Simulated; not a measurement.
**Geometry relaxation of Ir**

- system: Ir (1 atom in the cell)
- method: DFT, PBE, PAW with the program's default frozen-core files, scalar-relativistic, no spin polarisation

The structure was built on a prototype by a generator; it need not be a known phase. Its volume is 0.51 times that of the source entry. It belongs to a series of runs on one base structure; here: fcc relaxed under pressure, PAW files.

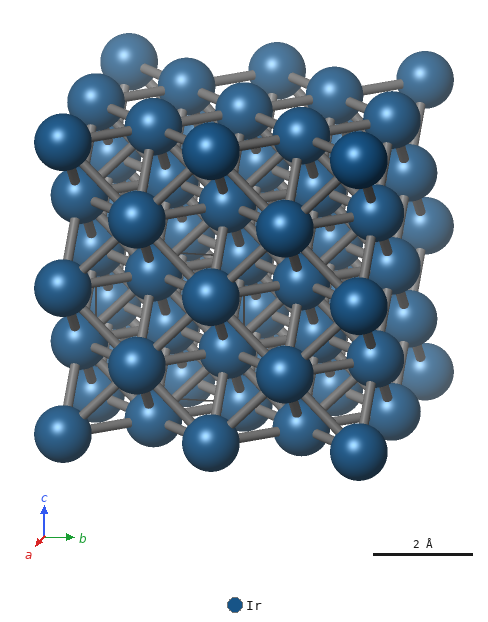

The starting structure (ball-and-stick view of the cell 4 times as large as that of the calculation, set on its symmetry axes, repeated 2 × 2 × 2, seen slightly off an axis). An atom can appear more than once, as a periodic image.

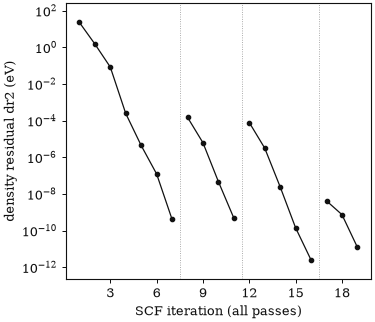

Convergence of the self-consistent field: density residual dr2 against the SCF iteration. The dotted lines part the SCF passes of the relaxation: geometry steps, rejected trials and re-solves on a re-selected basis. The passes take 7, 4, 5 and 3 iterations.

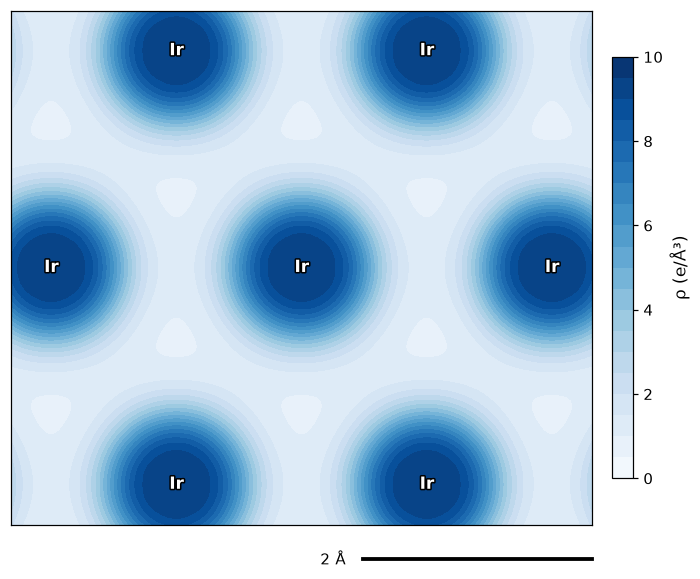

Valence pseudo-density on the (111) plane of the conventional cell. The section cuts through Ir sites. Ir–Ir (2.18 Å): ρ is about 1.2 e/Å³ halfway. Away from the nuclei the density in this plane falls to 0.92 e/Å³ at its lowest. In a PAW calculation such maps are meaningful between the atoms, not at the nuclei.

The input and output of the run follow.

The input:
```yaml
crystal:
  lattice:
    - [0.0, 1.5444032083, 1.5444032083]
    - [1.5444032083, 0.0, 1.5444032083]
    - [1.5444032083, 1.5444032083, 0.0]
  atoms:
    - { symbol: Ir, position: [0.0, 0.0, 0.0] }
kpoints:
  mp_grid: { grid: [21, 21, 21] }
scf:
  occupations: { method: fermi_dirac, width: 0.08 }
hamiltonian:
  xc: pbe
  pseudopotentials: { kind: paw }
output:
  forces: true
  stress: true
  eigenvalues: true
  write_density: true
  write_potential: true
  elf: true
  volumetric_format: npy
relax:
  f_tol: 0.005
  max_steps: 40
  cell: { p_target: 1200.0, stress_tol: 0.6 }
```

Launched with:
```bash
dft run input.yaml --threads 1 --pin off --max-ram 3584MiB --backend cpu --events-out ev --progress --plain --runs-dir out
```

What the program printed:
```
Engine: dft, aarch64-unknown-linux-gnu
Pseudopotentials: kind: paw
Pseudopotential: Ir, paw, valence charge 17, recommended cutoff 420 eV (normal), Ir.paw
Functional definition: PBE
  parameter kappa = 0.804
  parameter beta = 0.06672455060314922
  exchange = pbe_x(kappa = kappa, mu = beta*pi^2/3)
  correlation = pbe_c(beta = beta)
Crystal: 1 atoms, lattice volume = 7.367 Å³
Basis set: ecut = 420 eV, 137 PW (Γ), exchange–correlation on 30×30×30 points (8 copies of the dense FFT grid, shifted against one another)
Bands: 13, of which v1, the nominal top of the filled ones, is band 9 counted from 1 (8 counted from 0)
Symmetry: 48 space group operations
Space group: Fm-3m (ITA 225), of the structure as read, at distance tolerance 1.9e-5 Å
k-points: 286 of 9261
Non-local potential: Ir, projectors of the file, l = 0: 3, l = 1: 2, l = 2: 2, l = 3: 1
PAW form: soft (Blöchl's): semilocal exchange-correlation on the pseudo side does not see the compensation charge
PAW one-centre angular grid: Ir, 590 points (default); XC on 64 Gauss nodes
Initial density: superposition of atomic densities (neutral atoms: chi_scale 0, normalization atom), corrected by the library's trained network
Initial wavefunctions: pseudopotential atomic-orbital guess
Functional: x = pbe(κ = 0.804, μ = 0.2195149727645171), c = pbe(β = 0.06672455060314922)
SCF iter   1: F=—  HF=-11931.161741 eV  |F-HF|=—  |Δ(HF+E_count)|=         —  Δρ=7.65e-1  dr2=2.29e1  ethr=1.77e-3  ⟨swp⟩=5.1  Hψ=22366  notcnv=0
preconditioner: auto → none  [metal: Δε(μ)=0.035 eV  Ē_g=24.839 eV  σ=0.080 eV  W_gap=0.11  n_scr=0 (ndim 8)  ℏωp=41.0 eV  f_vac=0.000  D(μ)=0.43/eV (n_scr^D=0)]
SCF iter   2: F=—  HF=-11921.579875 eV  |F-HF|=—  |Δ(HF+E_count)|=    9.58e0  Δρ=2.43e-1  dr2=1.53e0  ethr=1.77e-3  ⟨swp⟩=3.1  Hψ=11556  notcnv=0  defer=42
SCF iter   3: F=—  HF=-11921.248797 eV  |F-HF|=—  |Δ(HF+E_count)|=   3.31e-1  Δρ=6.41e-2  dr2=8.40e-2  ethr=1.77e-3  ⟨swp⟩=2.3  Hψ=8444  notcnv=0  defer=56
SCF iter   4: F=—  HF=-11921.259702 eV  |F-HF|=—  |Δ(HF+E_count)|=   1.09e-2  Δρ=3.19e-3  dr2=2.46e-4  ethr=4.94e-4  ⟨swp⟩=2.1  Hψ=5287  notcnv=0  defer=67
SCF iter   5: F=—  HF=-11921.259823 eV  |F-HF|=—  |Δ(HF+E_count)|=   1.21e-4  Δρ=4.36e-4  dr2=4.40e-6  ethr=1.45e-6  ⟨swp⟩=2.0  Hψ=5854  notcnv=0  defer=67
SCF iter   6: F=—  HF=-11921.259823 eV  |F-HF|=—  |Δ(HF+E_count)|=   1.87e-7  Δρ=7.37e-5  dr2=1.23e-7  ethr=5.88e-10  ⟨swp⟩=10.8  Hψ=28778  notcnv=0
SCF iter   7: F=-11921.259823 eV  HF=-11921.259823 eV  |F-HF|=2.49e-10  |Δ(HF+E_count)|=   1.27e-8  Δρ=4.56e-6  dr2=4.11e-10  ethr=5.88e-10  ⟨swp⟩=7.2  Hψ=17669  notcnv=0
SCF 1 converged in 7 iterations: F = -11921.259823 eV  dr2 = 4.11e-10
  greatest PAW one-centre occupation: 1.024 electrons in one spin orbital (limit 2), on the Ir atom at site 0 (counted from 0), in its partial waves of l = 1
relax step   1: F+E_penalty+E_count = -11921.25982269 eV  Δ(F+E_penalty+E_count) = +0.000e0 eV  max|allowed force component| = 0.000e0 eV/Å  Δτ_max = 0.0000 Å  P = +1188.084 GPa  Ω = 7.367 Å³  (7 SCF iters, accepted)
Crystal: 1 atoms, lattice volume = 7.300 Å³
Initial density: handed on by an earlier stage of this run
Initial wavefunctions: those handed on with the density
iter 1 solved again at ethr=1.25e-6 eV; its pass at ethr=3.10e-3 eV (dr2=2.12e-4 eV) is discarded
SCF iter   1: F=—  HF=-11920.750408 eV  |F-HF|=—  |Δ(HF+E_count)|=         —  Δρ=1.82e-3  dr2=1.52e-4  ethr=1.25e-6  ⟨swp⟩=2.1  Hψ=23756  notcnv=0
preconditioner: auto → none  [metal: Δε(μ)=0.007 eV  Ē_g=24.474 eV  σ=0.080 eV  W_gap=0.02  n_scr=0 (ndim 8)  ℏωp=41.2 eV  f_vac=0.000  D(μ)=0.31/eV (n_scr^D=0)]
SCF iter   2: F=—  HF=-11920.750390 eV  |F-HF|=—  |Δ(HF+E_count)|=   1.75e-5  Δρ=4.05e-4  dr2=6.22e-6  ethr=8.96e-7  ⟨swp⟩=2.8  Hψ=5781  notcnv=0
SCF iter   3: F=—  HF=-11920.750399 eV  |F-HF|=—  |Δ(HF+E_count)|=   8.13e-6  Δρ=5.84e-5  dr2=4.69e-8  ethr=5.88e-10  ⟨swp⟩=7.7  Hψ=26577  notcnv=0
SCF iter   4: F=-11920.750400 eV  HF=-11920.750400 eV  |F-HF|=1.73e-10  |Δ(HF+E_count)|=   1.14e-6  Δρ=6.13e-6  dr2=4.81e-10  ethr=2.76e-10  ⟨swp⟩=7.5  Hψ=18701  notcnv=0
SCF 2 converged in 4 iterations: F = -11920.750400 eV  dr2 = 4.81e-10
  greatest PAW one-centre occupation: 1.026 electrons in one spin orbital (limit 2), on the Ir atom at site 0 (counted from 0), in its partial waves of l = 1
relax step   2: F+E_penalty+E_count = -11920.75039974 eV  Δ(F+E_penalty+E_count) = +5.094e-1 eV  max|allowed force component| = 0.000e0 eV/Å  Δτ_max = 0.0000 Å  P = +1229.346 GPa  Ω = 7.300 Å³  energy of the carried Pulay correction = +1.468e-4 eV  (4 SCF iters, rejected (line search))
Crystal: 1 atoms, lattice volume = 7.348 Å³
iter 1 solved again at ethr=6.46e-7 eV; its pass at ethr=3.10e-3 eV (dr2=1.10e-4 eV) is discarded
SCF iter   1: F=—  HF=-11921.113539 eV  |F-HF|=—  |Δ(HF+E_count)|=         —  Δρ=1.30e-3  dr2=7.86e-5  ethr=6.46e-7  ⟨swp⟩=2.1  Hψ=23188  notcnv=0
preconditioner: auto → none  [metal: Δε(μ)=0.025 eV  Ē_g=24.350 eV  σ=0.080 eV  W_gap=0.08  n_scr=0 (ndim 8)  ℏωp=41.1 eV  f_vac=0.000  D(μ)=0.31/eV (n_scr^D=0)]
SCF iter   2: F=—  HF=-11921.113532 eV  |F-HF|=—  |Δ(HF+E_count)|=   7.58e-6  Δρ=2.88e-4  dr2=3.16e-6  ethr=4.62e-7  ⟨swp⟩=2.8  Hψ=5789  notcnv=0
SCF iter   3: F=—  HF=-11921.113533 eV  |F-HF|=—  |Δ(HF+E_count)|=   1.13e-6  Δρ=4.18e-5  dr2=2.43e-8  ethr=1.86e-8  ⟨swp⟩=2.3  Hψ=5699  notcnv=0
SCF iter   4: F=—  HF=-11921.113534 eV  |F-HF|=—  |Δ(HF+E_count)|=   1.16e-6  Δρ=3.44e-6  dr2=1.41e-10  ethr=8.47e-12  ⟨swp⟩=8.2  Hψ=21508  notcnv=0
SCF iter   5: F=-11921.113534 eV  HF=-11921.113534 eV  |F-HF|=5.46e-12  |Δ(HF+E_count)|=  4.18e-11  Δρ=3.18e-7  dr2=2.48e-12  ethr=1.00e-12  ⟨swp⟩=4.1  Hψ=14772  notcnv=0
SCF 3 converged in 5 iterations: F = -11921.113534 eV  dr2 = 2.48e-12
  greatest PAW one-centre occupation: 1.025 electrons in one spin orbital (limit 2), on the Ir atom at site 0 (counted from 0), in its partial waves of l = 1
relax step   3: F+E_penalty+E_count = -11921.11353394 eV  Δ(F+E_penalty+E_count) = +1.463e-1 eV  max|allowed force component| = 0.000e0 eV/Å  Δτ_max = 0.0000 Å  P = +1199.921 GPa  Ω = 7.348 Å³  energy of the carried Pulay correction = +4.252e-5 eV  (5 SCF iters, accepted)
Initial wavefunctions: pseudopotential atomic-orbital guess (no wavefunctions were taken with the density)
iter 1 solved again at ethr=2.10e-8 eV; its pass at ethr=3.10e-3 eV (dr2=3.57e-6 eV) is discarded
SCF iter   1: F=—  HF=-11921.113482 eV  |F-HF|=—  |Δ(HF+E_count)|=         —  Δρ=1.85e-5  dr2=4.18e-9  ethr=2.10e-8  ⟨swp⟩=3.1  Hψ=29611  notcnv=0
preconditioner: auto → none  [metal: Δε(μ)=0.023 eV  Ē_g=24.351 eV  σ=0.080 eV  W_gap=0.07  n_scr=0 (ndim 8)  ℏωp=41.1 eV  f_vac=0.000  D(μ)=0.31/eV (n_scr^D=0)]
SCF iter   2: F=—  HF=-11921.113481 eV  |F-HF|=—  |Δ(HF+E_count)|=   1.23e-6  Δρ=8.44e-6  dr2=7.44e-10  ethr=8.47e-12  ⟨swp⟩=5.9  Hψ=21402  notcnv=0
SCF iter   3: F=-11921.113481 eV  HF=-11921.113481 eV  |F-HF|=3.64e-12  |Δ(HF+E_count)|=  1.27e-10  Δρ=1.10e-6  dr2=1.23e-11  ethr=4.38e-12  ⟨swp⟩=4.9  Hψ=16757  notcnv=0
SCF 4 converged in 3 iterations: F = -11921.113481 eV  dr2 = 1.23e-11
relax step   4: F+E_penalty+E_count = -11921.11348121 eV  Δ(F+E_penalty+E_count) = +5.273e-5 eV  max|allowed force component| = 0.000e0 eV/Å  Δτ_max = 0.0000 Å  P = +1199.930 GPa  Ω = 7.348 Å³  stress off target by 6.95e-2 GPa  SCF on the basis re-selected at this cell (its energy is not comparable with the rows above)  (3 SCF iters)
basis re-selected at this cell: Δ(F+E_penalty+E_count) = +5.273e-5 eV, ΔP = +0.009 GPa vs the last step (what re-selecting the basis moved, of the pressure what is left beyond the Pulay correction that the steps carried, after the strain that the cell walked since its last selection, with what the two solves' SCF thresholds leave and, on support functions, any second-order correction that the steps lacked; it is no measure of the basis error at this ecutwfc). This SCF's stress stands 6.95e-2 GPa from its target on what of the cell is left free (relax.cell.stress_tol is 6.00e-1 GPa) and its largest allowed force component is 0.00e0 eV/Å (relax.f_tol is 5.00e-3 eV/Å): within both
SCF converged after 3 iterations
Free energy (F): -11921.113481 eV
Harris-Foulkes:  -11921.113481 eV  (|F-HF|=3.64e-12)
Internal energy: -11921.107059 eV  (E = F + TS)
E sigma→0 (E₀):  -11921.110270 eV
Entropy (-TS):   -0.006423 eV (-6.423 meV/atom)
Fermi energy:    55.045938 eV
--- Per-component energies (eV) ---
  E_band       = 335.160616
  E_kinetic    = 687.766173
  E_local      = -299.472367  (includes V_loc(G=0)·N_el)
  E_nonlocal   = 86.463028
  E_hartree    = 213.806914
  E_xc         = -284.145882
  E_vxc        = -321.758524  (∫ρ·V_xc dr)
  E_paw        = -9234.221956  (= ΣΔE_a)
  E_vpaw       = -245.451528  (= ΣTr[D̂ρ^β])
  E_aug_tail   = 0.000046  (compensation charges beyond the density's cutoff)
  E_ewald      = -3091.303016
  E_smearing   = -0.006423  (= −TS)
  E_closure    = -0.000000  (closes the sum)
  Σ components = -11921.113481   (vs F -11921.113481, Δ=0.00e0)
--- Forces (eV/Å), atoms counted from 1 ---
  atom   1  Ir    -0.00000000     0.00000000    -0.00000000
  max |Σ_I F_I| component: 4.11e-32 eV/Å
--- Stress (GPa, compression-positive) ---
     1199.930460       0.000000       0.000000
        0.000000    1199.930460       0.000000
        0.000000       0.000000    1199.930460
  P = ⅓ Tr σ = 1199.9305 GPa (11999.305 kbar)
--- Band table (eV; the first three rows and the last of 286) ---
  k-point 0: bands = ["-41.8981", "4.1227", "4.1227", "4.1227", "36.6397", "44.8349", "44.8349", "44.8349", "51.9524", "51.9524", "63.9266", "73.9321", "73.9321"]
  k-point 1: bands = ["-41.8748", "3.9517", "4.1035", "4.1035", "36.8819", "44.6892", "44.9433", "44.9433", "51.8261", "51.8261", "64.3532", "73.2015", "74.3343"]
  k-point 2: bands = ["-41.8066", "3.4657", "4.0479", "4.0479", "37.5423", "44.3509", "45.2385", "45.2385", "51.5157", "51.5157", "65.5214", "71.7383", "75.4967"]
  k-point 285: bands = ["-40.4219", "-0.2723", "0.0320", "1.6628", "39.8542", "43.3854", "44.5775", "49.7616", "59.4259", "69.6420", "71.1431", "72.3586", "77.8887"]
--- Relaxed structure (3 steps of the walk, 2 accepted, 1 SCFs on fresh bases) ---
  F+E_penalty+E_count = -11921.11348121 eV   max|allowed force component| = 0.000e0 eV/Å   (the final SCF, on the basis selected at the relaxed cell)
  cell:  # Å, volume = 7.3477 Å³
    - [1.8470723619246515e-34, 1.5430299262980405, 1.5430299262980405]
    - [1.5430299262980405, 2.7387624676813793e-34, 1.5430299262980405]
    - [1.5430299262980405, 1.5430299262980405, 1.1464587074015077e-34]
  atoms:
    - { symbol: Ir, position: [0.0, 0.0, 0.0] }
```

File rho_z.tsv:
```
# z_ang	rho[e/angstrom^3]
# format = dft-planar-average/11
# lattice	0.000000000	1.543029926	1.543029926
# lattice	1.543029926	0.000000000	1.543029926
# lattice	1.543029926	1.543029926	0.000000000
# sites	1
# site	77	0.000000000	0.000000000	0.000000000
0.000000	3.532691e0
0.145478	3.442550e0
0.290957	3.167321e0
0.436435	2.722242e0
0.581913	2.182703e0
0.727391	1.670508e0
0.872870	1.294899e0
1.018348	1.105736e0
1.163826	1.105736e0
1.309304	1.294899e0
1.454783	1.670508e0
1.600261	2.182703e0
1.745739	2.722242e0
1.891217	3.167321e0
2.036696	3.442550e0
```

File v_z.tsv:
```
# z_ang	v_es[eV]	v_tot[eV]
# format = dft-planar-average/11
# xc	pbe
# density_cutoff_ev	1680
# datasets	Ir=:simpson_from_first_knot:soft
# lattice	0.000000000	1.543029926	1.543029926
# lattice	1.543029926	0.000000000	1.543029926
# lattice	1.543029926	1.543029926	0.000000000
# sites	1
# site	77	0.000000000	0.000000000	0.000000000
0.000000	1.259551e1	-9.162943e0
0.145478	1.342303e1	-8.159076e0
0.290957	1.579816e1	-5.239008e0
0.436435	1.943435e1	-6.834248e-1
0.581913	2.393930e1	5.023090e0
0.727391	2.878473e1	1.113108e1
0.872870	3.319017e1	1.658340e1
1.018348	3.593822e1	1.992447e1
1.163826	3.593822e1	1.992447e1
1.309304	3.319017e1	1.658340e1
1.454783	2.878473e1	1.113108e1
1.600261	2.393930e1	5.023090e0
1.745739	1.943435e1	-6.834248e-1
1.891217	1.579816e1	-5.239008e0
2.036696	1.342303e1	-8.159076e0
```

Trajectory as extended XYZ (Å, eV, eV/Å), 4 frames, from step=1 to step=4:
```
1
Lattice="0.0000 1.5444 1.5444 1.5444 0.0000 1.5444 1.5444 1.5444 0.0000" Properties=species:S:1:pos:R:3:forces:R:3 step=1 energy=-11921.25982 pressure_GPa=1188.08
Ir    0.0000    0.0000    0.0000    0.0000   0.0000   0.0000
1
Lattice="0.0000 1.5397 1.5397 1.5397 0.0000 1.5397 1.5397 1.5397 0.0000" Properties=species:S:1:pos:R:3:forces:R:3 step=2 energy=-11920.75040 pressure_GPa=1229.35 accepted=F
Ir    0.0000    0.0000    0.0000    0.0000   0.0000   0.0000
1
Lattice="0.0000 1.5430 1.5430 1.5430 0.0000 1.5430 1.5430 1.5430 0.0000" Properties=species:S:1:pos:R:3:forces:R:3 step=3 energy=-11921.11353 pressure_GPa=1199.92
Ir    0.0000    0.0000    0.0000    0.0000   0.0000   0.0000
1
Lattice="0.0000 1.5430 1.5430 1.5430 0.0000 1.5430 1.5430 1.5430 0.0000" Properties=species:S:1:pos:R:3:forces:R:3 step=4 energy=-11921.11348 pressure_GPa=1199.93
Ir    0.0000    0.0000    0.0000    0.0000   0.0000   0.0000
```

Summary:

| quantity | value |
| --- | --- |
| outcome | converged |
| space group (tolerance 0.01 Å) | Fm-3m (225) |
| electrons treated | 17 |
| free energy | −11921.1135 eV |
| Fermi energy | 55.046 eV |
| pressure | 1199.93 GPa |
| final volume | 7.35 Å³ |
| largest force (length of the vector) at the end | under 0.001 eV/Å |
| final cell | a = 2.182 Å, b = 2.182 Å, c = 2.182 Å, α = 60.00°, β = 60.00°, γ = 60.00° |
| hardware | 1 thread of Arm Neoverse N1, 24 GiB of memory available, shared host |
| wall time | 16 s |
| peak memory | 0.3 GiB |

Spin–orbit coupling is left out, which matters for Ir. The cell was relaxed to the target pressure of the input; what is minimised is then the enthalpy E + pV.
